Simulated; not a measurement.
# Atomic motion in the optical modes of InGaSbAs

InGaSbAs in the orthorhombic space group Pmm2, with a = 4.240 Å, b = 4.279 Å and c = 6.063 Å. The arrows show how the atoms move in one of the vibrations at the zone centre; half a period later all arrows turn round. Modes computed with LDA by linear response (a plane-wave cutoff of 420 eV and 8 × 8 × 5 k-points), at the computed lattice constants.

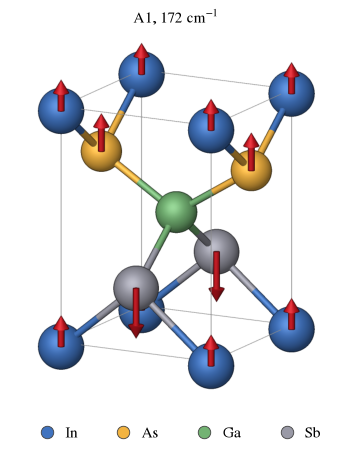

The A1 mode at 172 cm⁻¹: Sb has 58 % of the kinetic energy.

This is a hypothetical crystal: its structure was drawn up for calculations, not measured.

Measured cost: 43 s on 8 threads of Arm Neoverse V2, shared host (DFPT phonons, LDA, InGaSbAs, 4 atoms, k-mesh 8×8×5, cutoff 420 eV).
